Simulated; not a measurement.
# Barriers and T(E) in SiC/Mg, part 2 of 5

Is SiC/Mg a contact for electrons or for holes? The semiconductor is SiC zinc blende(111), undoped, with its far face capped by hydrogen, and the metal is Mg hcp(0001), in direct contact. After relaxation the nearest pair at the metal is Mg–Si at 3.00 Å, at a slant. The common net has a side of 3.097 Å, which strains the semiconductor by +0.0 % and the metal by -2.9 %, against typed lattice constants near PBE's. The first steps treat the bulk crystals alone.

PBE DFT, plane waves, PAW files (the session's first sound run).

So far. Step 2 (Layer spacing of the electrode, 6 atoms, electrode SiC …): Little changed from the start: no atom moved by 0.005 Å and no cell edge by 0.1 %.

**4. Relaxing the interfaces**

System of this step: SiC/Mg. The cell holds 18 atoms: 6 C, 6 Si, 5 Mg and 1 H. Its edges and angles: a = 3.097 Å, b = 3.097 Å, c = 41.738 Å, α = 90.0°, β = 90.0°, γ = 120.0°. Vacuum lies along c.

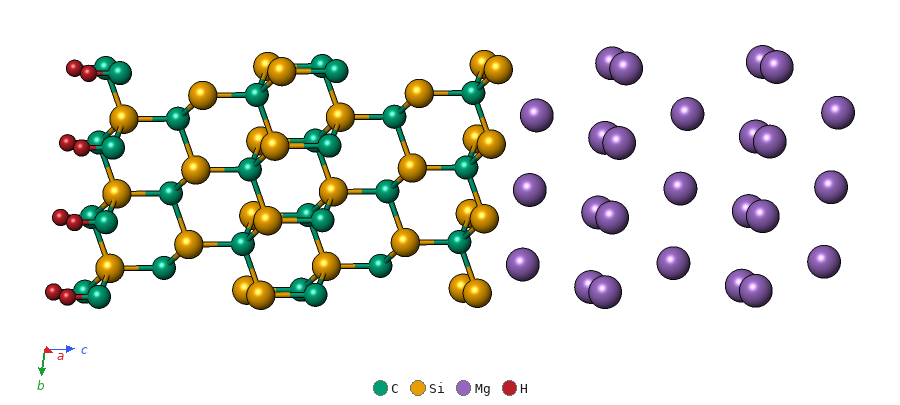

The cell of this step (carbon teal, silicon orange, magnesium purple, hydrogen red). Bonds to atoms that aren't drawn are left out. 1×3×1 cells are drawn. Some periodic images of atoms are drawn too.

The bonds at the contact set its dipole, and with it the barrier heights, so the interface is relaxed first in a short slab. The dipole correction removes the field between the unlike outer faces.

The input, input.yaml:

```yaml
crystal:
  lattice:
    - [3.097, 0.0, 0.0]
    - [-1.5485, 2.6820806755, 0.0]
    - [0.0, 0.0, 41.7377452545]
  atoms:
    - { symbol: C, position: [0.0, 0.0, 0.1916730276] }
    - { symbol: Si, position: [0.33333333, 0.66666667, 0.206820391] }
    - { symbol: C, position: [0.33333333, 0.66666667, 0.2522624809] }
    - { symbol: Si, position: [0.66666667, 0.33333333, 0.2674098443] }
    - { symbol: C, position: [0.66666667, 0.33333333, 0.3128519342] }
    - { symbol: Si, position: [0.0, 0.0, 0.3279992976] }
    - { symbol: C, position: [0.0, 0.0, 0.3740008242] }
    - { symbol: Si, position: [0.33333333, 0.66666667, 0.3891481875] }
    - { symbol: C, position: [0.33333333, 0.66666667, 0.4345902775] }
    - { symbol: Si, position: [0.66666667, 0.33333333, 0.4497376408] }
    - { symbol: C, position: [0.66666667, 0.33333333, 0.4951797308] }
    - { symbol: Si, position: [0.0, 0.0, 0.5103270941] }
    - { symbol: Mg, position: [0.33333333, 0.66666667, 0.5545559546] }
    - { symbol: Mg, position: [0.0, 0.0, 0.617998709] }
    - { symbol: Mg, position: [0.33333333, 0.66666667, 0.6814414635] }
    - { symbol: Mg, position: [0.0, 0.0, 0.7448842179] }
    - { symbol: Mg, position: [0.33333333, 0.66666667, 0.8083269724] }
    - { symbol: H, position: [0.0, 0.0, 0.1653179863] }
kpoints:
  mp_grid: { grid: [8, 8, 1] }
scf:
  occupations: { method: fermi_dirac, width: 0.1 }
  max_iter: 150
hamiltonian:
  xc: pbe
efield:
  axis: 3
  dipole_correction: true
relax:
  f_tol: 0.04
  max_steps: 60
output:
  forces: true
```

Started as:

```
> dft run input.yaml --threads 4 --pin off --max-ram 10240MiB --backend cpu --events-out ev --progress --plain --runs-dir out
```

Numbers of over 12 decimals in the logs are rounded to 6 here.

The program printed:

```text
[...]
Crystal: 18 atoms, lattice volume = 346.691 Å³
Basis set: ecut = 420 eV, 6751 PW (Γ), exchange–correlation on 48×48×576 points (8 copies of the dense FFT grid, shifted against one another)
Bands: 68, of which v1, the nominal top of the filled ones, is band 50 counted from 1 (49 counted from 0)
Symmetry: 6 space group operations
[...]
k-points: 10 of 64 (time reversal used)
[...]
SCF iter   1: F=—  HF=-14956.578415 eV  |F-HF|=—  |Δ(HF+E_count)|=         —  Δρ=4.95e-3  dr2=5.68e0  ethr=1.77e-3  p=-0.067 e·Å  D=-3.48e-2 V/Å  ΔV_dip=1.45 eV  dr2_dipole=1.31e0  V_vac-E_F(+/−)=3.59/2.13 eV  ⟨swp⟩=12.9  Hψ=4055  notcnv=0  defer=21
efield: sawtooth ramp at fractional position 0.9368 (placed from the atoms, in the widest stretch of the axis that holds none; the zero of the levels goes with the place), width 0.1000; the density the first Hamiltonian is built on has a dipole p = -0.067 e·Å; the dipole correction subtracts the counter field D = -3.48e-2 V/Å, which shifts the + side's vacuum level by +1.45 eV against the − side's; the planar-averaged density in the ramp window peaks in size at 1.3e-4 e/Å³
[...]
SCF iter   2: F=—  HF=-14956.610334 eV  |F-HF|=—  |Δ(HF+E_count)|=   3.19e-2  Δρ=6.55e-3  dr2=1.20e0  ethr=1.77e-3  p=0.055 e·Å  D=2.85e-2 V/Å  ΔV_dip=-1.19 eV  dr2_dipole=1.31e-1  V_vac-E_F(+/−)=3.71/4.90 eV  ⟨swp⟩=3.6  Hψ=1057  notcnv=0  defer=61
[...]
SCF iter   8: F=-14956.426781 eV  HF=-14956.426789 eV  |F-HF|=7.79e-6  |Δ(HF+E_count)|=   1.87e-5  Δρ=4.86e-5  dr2=1.45e-5  ethr=4.04e-8  p=-0.036 e·Å  D=-1.85e-2 V/Å  ΔV_dip=0.77 eV  dr2_dipole=1.16e-6  V_vac-E_F(+/−)=3.67/2.90 eV  ⟨swp⟩=4.0  Hψ=2585  notcnv=0
WARN: efield: at this solve's end the planar-averaged density reaches 5.35e-5 e/Å³ inside the ramp window [0.9129, 0.0608] (bound 1e-5 e/Å³); the window's nearer edge stands 4.36 Å from this solve's nearest atom along the axis. Its work functions, free energy, forces, stress, dipole, levels and responses can be off, and this figure does not tell by how much. A short vacuum, a low `basis.ecutwfc` or `basis.ecutrho_ratio` and negative occupations (`scf.occupations.method`) can put density there. See the manual's quickstart, § The vacuum guard
SCF 1 converged in 8 iterations: F = -14956.426781 eV  dr2 = 1.45e-5
[...]
relax step   1: F+E_penalty+E_count = -14956.42678113 eV  Δ(F+E_penalty+E_count) = +0.000e0 eV  max|allowed force component| = 2.455e0 eV/Å  Δτ_max = 0.0000 Å  (8 SCF iters, dr2 threshold 4.00e-5 eV, accepted)
[...]
SCF iter   1: F=—  HF=-14956.894121 eV  |F-HF|=—  |Δ(HF+E_count)|=         —  Δρ=4.42e-3  dr2=1.93e-1  ethr=2.05e-4  p=-0.036 e·Å  D=-1.85e-2 V/Å  ΔV_dip=0.77 eV  dr2_dipole=2.32e-2  V_vac-E_F(+/−)=3.69/2.92 eV  ⟨swp⟩=1.2  Hψ=2612  notcnv=0  defer=61
efield: sawtooth ramp at fractional position 0.9368 (handed on by an earlier solve), width 0.1000; the density the first Hamiltonian is built on has a dipole p = -0.036 e·Å; the dipole correction subtracts the counter field D = -1.85e-2 V/Å, which shifts the + side's vacuum level by +0.77 eV against the − side's; the planar-averaged density in the ramp window peaks in size at 5.3e-5 e/Å³
[...]
SCF iter   2: F=—  HF=-14956.898982 eV  |F-HF|=—  |Δ(HF+E_count)|=   4.86e-3  Δρ=3.36e-3  dr2=1.89e-1  ethr=1.95e-4  p=-0.076 e·Å  D=-3.95e-2 V/Å  ΔV_dip=1.65 eV  dr2_dipole=7.31e-4  V_vac-E_F(+/−)=3.65/2.00 eV  ⟨swp⟩=3.5  Hψ=1403  notcnv=0  defer=58
[...]
SCF iter   7: F=-14956.858494 eV  HF=-14956.858496 eV  |F-HF|=2.87e-6  |Δ(HF+E_count)|=   1.61e-6  Δρ=4.65e-5  dr2=1.07e-5  ethr=7.28e-8  p=-0.039 e·Å  D=-2.01e-2 V/Å  ΔV_dip=0.84 eV  dr2_dipole=5.87e-7  V_vac-E_F(+/−)=3.66/2.82 eV  ⟨swp⟩=4.0  Hψ=1854  notcnv=0
[...]
SCF 2 converged in 7 iterations: F = -14956.858494 eV  dr2 = 1.07e-5
relax step   2: F+E_penalty+E_count = -14956.85849357 eV  Δ(F+E_penalty+E_count) = -4.317e-1 eV  max|allowed force component| = 9.553e-1 eV/Å  Δτ_max = 0.1949 Å  (7 SCF iters, dr2 threshold 1.00e-4 eV, accepted)
[...]
SCF iter   7: F=-14957.016062 eV  HF=-14957.016086 eV  |F-HF|=2.36e-5  |Δ(HF+E_count)|=   1.97e-5  Δρ=5.51e-5  dr2=2.63e-5  ethr=5.76e-8  p=-0.036 e·Å  D=-1.86e-2 V/Å  ΔV_dip=0.78 eV  dr2_dipole=8.39e-6  V_vac-E_F(+/−)=3.67/2.89 eV  ⟨swp⟩=3.5  Hψ=2297  notcnv=0
[...]
SCF 3 converged in 7 iterations: F = -14957.016062 eV  dr2 = 2.63e-5
[...]
relax step   3: F+E_penalty+E_count = -14957.01606219 eV  Δ(F+E_penalty+E_count) = -1.576e-1 eV  max|allowed force component| = 1.178e-1 eV/Å  Δτ_max = 0.1912 Å  (7 SCF iters, dr2 threshold 5.70e-5 eV, accepted)
[...]
relax step   4: F+E_penalty+E_count = -14957.04145297 eV  Δ(F+E_penalty+E_count) = -2.539e-2 eV  max|allowed force component| = 1.365e-1 eV/Å  Δτ_max = 0.1724 Å  (14 SCF iters, accepted)
[...]
relax step   5: F+E_penalty+E_count = -14957.03876743 eV  Δ(F+E_penalty+E_count) = +2.686e-3 eV  max|allowed force component| = 4.020e-1 eV/Å  Δτ_max = 0.0561 Å  (10 SCF iters, rejected (line search))
SCF iter   1: F=—  HF=-14957.045953 eV  |F-HF|=—  |Δ(HF+E_count)|=         —  Δρ=1.61e-3  dr2=4.42e-2  ethr=2.26e-4  p=-0.040 e·Å  D=-2.06e-2 V/Å  ΔV_dip=0.86 eV  dr2_dipole=2.01e-2  V_vac-E_F(+/−)=3.65/2.79 eV  ⟨swp⟩=3.9  Hψ=1503  notcnv=0  defer=43
[...]
SCF iter   9: F=-14957.042899 eV  HF=-14957.042899 eV  |F-HF|=5.44e-8  |Δ(HF+E_count)|=   1.25e-7  Δρ=3.45e-6  dr2=5.40e-8  ethr=1.01e-10  p=-0.033 e·Å  D=-1.71e-2 V/Å  ΔV_dip=0.71 eV  dr2_dipole=1.82e-9  V_vac-E_F(+/−)=3.64/2.93 eV  ⟨swp⟩=5.0  Hψ=2192  notcnv=0
[...]
SCF 6 converged in 9 iterations: F = -14957.042899 eV  dr2 = 5.40e-8
relax step   6: F+E_penalty+E_count = -14957.04289916 eV  Δ(F+E_penalty+E_count) = -1.446e-3 eV  max|allowed force component| = 5.253e-3 eV/Å  Δτ_max = 0.0272 Å  (9 SCF iters, accepted)
SCF converged after 9 iterations
Free energy (F): -14957.042899 eV
[...]
Internal energy: -14956.969602 eV  (E = F + TS)
E sigma→0 (E₀):  -14957.006251 eV
Entropy (-TS):   -0.073297 eV (-4.072 meV/atom)
Fermi energy:    4.702729 eV
Dipole field:    D = -0.017099 V/Å  (p = -0.032761 e·Å, saw-weighted, corrected)
Work function:   Φ+ = 3.6429 eV   Φ− = 2.9306 eV
Levels:          The Fermi level and band energies are counted from a zero that moves with the ramp; work functions are not
Vacuum region:   at the solve's end the planar-averaged density reaches 8.49e-5 e/Å³ inside the ramp window [0.9129, 0.0608] (bound 1e-5 e/Å³)
[...]
--- Forces (eV/Å), atoms counted from 1 ---
  atom   1  C      0.00000000    -0.00000000    -0.00088687
  atom   2  Si    -0.00000000     0.00000000    -0.00214300
  atom   3  C      0.00000000    -0.00000000    -0.00234941
  atom   4  Si     0.00000000     0.00000000    -0.00198448
  atom   5  C      0.00000000    -0.00000000    -0.00164277
  atom   6  Si     0.00000000     0.00000000    -0.00143913
  atom   7  C      0.00000000    -0.00000000    -0.00146992
  atom   8  Si    -0.00000000     0.00000000    -0.00038679
  atom   9  C     -0.00000000    -0.00000000    -0.00198803
  atom  10  Si     0.00000000     0.00000000     0.00006171
  atom  11  C      0.00000000    -0.00000000    -0.00170240
  atom  12  Si     0.00000000     0.00000000     0.00004206
  atom  13  Mg     0.00000000    -0.00000000     0.00155681
  atom  14  Mg     0.00000000     0.00000000     0.00320949
  atom  15  Mg     0.00000000    -0.00000000     0.00432175
  atom  16  Mg     0.00000000     0.00000000     0.00503894
  atom  17  Mg     0.00000000    -0.00000000     0.00525229
  atom  18  H      0.00000000     0.00000000    -0.00350316
  max |Σ_I F_I| component: 1.29e-5 eV/Å
--- Relaxed structure (6 steps of the walk, 5 accepted, 0 SCFs on fresh bases) ---
  F+E_penalty+E_count = -14957.04289916 eV   max|allowed force component| = 5.253e-3 eV/Å
  atoms:
    - { symbol: C, position: [2.8783559905348336e-17, -4.694461527680091e-17, 0.189868] }
    - { symbol: Si, position: [0.333333, 0.666667, 0.204148] }
    - { symbol: C, position: [0.333333, 0.666667, 0.249554] }
    - { symbol: Si, position: [0.666667, 0.333333, 0.264718] }
    - { symbol: C, position: [0.666667, 0.333333, 0.310138] }
    - { symbol: Si, position: [2.878355990534833e-17, -4.6944615276800925e-17, 0.325267] }
    - { symbol: C, position: [2.878355990534833e-17, -4.6944615276800925e-17, 0.370698] }
    - { symbol: Si, position: [0.333333, 0.666667, 0.385810] }
    - { symbol: C, position: [0.333333, 0.666667, 0.431275] }
    - { symbol: Si, position: [0.666667, 0.333333, 0.446308] }
    - { symbol: C, position: [0.666667, 0.333333, 0.491812] }
    - { symbol: Si, position: [2.878355990534833e-17, -4.6944615276800925e-17, 0.507410] }
    - { symbol: Mg, position: [0.333333, 0.666667, 0.565052] }
    - { symbol: Mg, position: [2.878355990534833e-17, -4.6944615276800925e-17, 0.626938] }
    - { symbol: Mg, position: [0.333333, 0.666667, 0.688513] }
    - { symbol: Mg, position: [2.8783559905348323e-17, -4.694461527680093e-17, 0.750423] }
    - { symbol: Mg, position: [0.333333, 0.666667, 0.813224] }
    - { symbol: H, position: [2.8783559905348336e-17, -4.694461527680091e-17, 0.163371] }
```

Elapsed: 35 s, on 4 threads of Arm Neoverse V1, shared host; peak memory 0.85 GiB; 2.2 min of CPU time.

Step by step:

| step | energy less that of the first step (eV) | largest force component (eV/Å) |
| --- | --- | --- |
| 1 | 0.0000 | 2.4549 |
| 2 | -0.4317 | 0.9553 |
| 3 | -0.5893 | 0.1178 |
| 4 | -0.6147 | 0.1365 |
| 5 | -0.6120 | 0.4020 |
| 6 | -0.6161 | 0.0053 |

Relaxation step 5 was tried and not accepted.

Forces are held to the 6 operations that the run works with; a distortion that breaks them can't arise in this run.

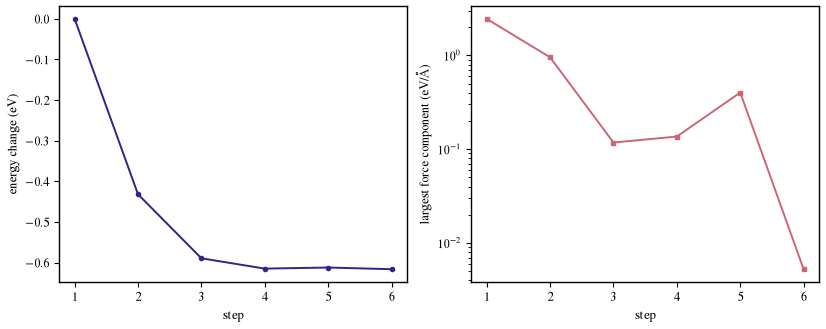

Energy and largest force along the relaxation.

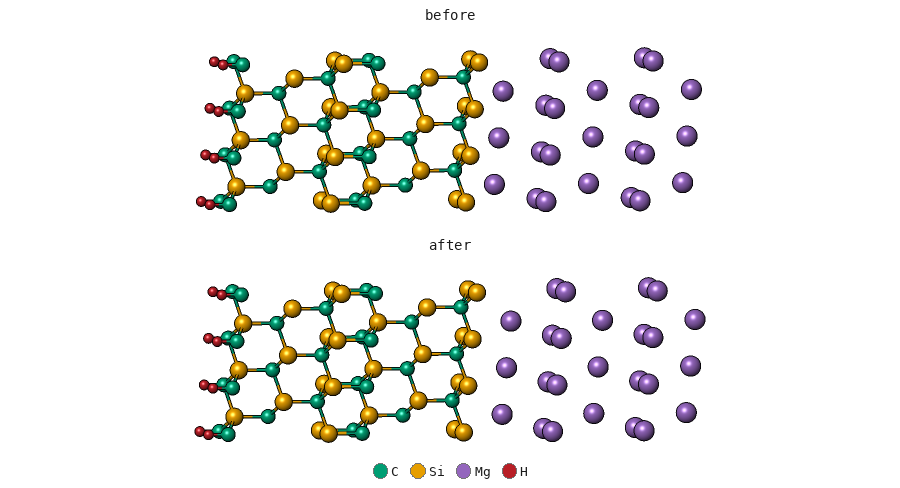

The structure before and after the relaxation, drawn at the same scale. Bonds to atoms that aren't drawn are left out.

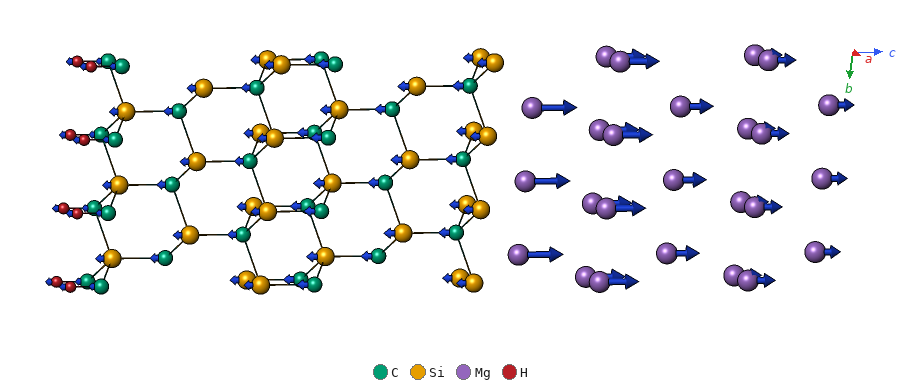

Displacements in the relaxation, exaggerated; the longest in the cell stands for 0.44 Å. Bonds to atoms that aren't drawn are left out. 1×3×1 cells are drawn. Some periodic images of atoms are drawn too.

The atoms that moved most (Å):

| atom | dx | dy | dz | length |
| --- | --- | --- | --- | --- |
| Mg13 | 0.000 | 0.000 | 0.438 | 0.438 |
| Mg14 | 0.000 | 0.000 | 0.373 | 0.373 |
| Mg15 | 0.000 | 0.000 | 0.295 | 0.295 |
| Mg16 | 0.000 | 0.000 | 0.231 | 0.231 |
| Mg17 | 0.000 | 0.000 | 0.204 | 0.204 |
| Si10 | 0.000 | 0.000 | -0.143 | 0.143 |
| C11 | 0.000 | 0.000 | -0.141 | 0.141 |
| Si8 | 0.000 | 0.000 | -0.139 | 0.139 |

Final coordinates:

```cif
data_structure
_symmetry_space_group_name_H-M 'P 1'
_symmetry_Int_Tables_number 1
_cell_length_a 3.0970
_cell_length_b 3.0970
_cell_length_c 41.7377
_cell_angle_alpha 90.000
_cell_angle_beta 90.000
_cell_angle_gamma 120.000
_cell_volume 346.69
loop_
_atom_site_label
_atom_site_type_symbol
_atom_site_fract_x
_atom_site_fract_y
_atom_site_fract_z
_atom_site_occupancy
C1 C 0.00000 0.00000 0.18987 1
Si2 Si 0.33333 0.66667 0.20415 1
C3 C 0.33333 0.66667 0.24955 1
Si4 Si 0.66667 0.33333 0.26472 1
C5 C 0.66667 0.33333 0.31014 1
Si6 Si 0.00000 0.00000 0.32527 1
C7 C 0.00000 0.00000 0.37070 1
Si8 Si 0.33333 0.66667 0.38581 1
C9 C 0.33333 0.66667 0.43127 1
Si10 Si 0.66667 0.33333 0.44631 1
C11 C 0.66667 0.33333 0.49181 1
Si12 Si 0.00000 0.00000 0.50741 1
Mg13 Mg 0.33333 0.66667 0.56505 1
Mg14 Mg 0.00000 0.00000 0.62694 1
Mg15 Mg 0.33333 0.66667 0.68851 1
Mg16 Mg 0.00000 0.00000 0.75042 1
Mg17 Mg 0.33333 0.66667 0.81322 1
H18 H 0.00000 0.00000 0.16337 1
```

This step gave:

```yaml
free_energy: -14957.0429 eV
fermi_energy: 4.703 eV
```

The largest force component on a free atom ends at 0.0053 eV/Å. At one or more of this run's solves the program warned of density in the dipole ramp over its bound, where dipole, forces and levels can be off.

(Part 2 of 5 ends here.)

[Logs are printed without paths, hosts, clocks, repeated set-up lines and the standing remarks that a program may print on its own settings, such as how far it seeks lower states.]

[Hosts, paths, dates, database ids (printed as entryN), source tags and the programs' standing remarks are cut or masked in the printed files.]
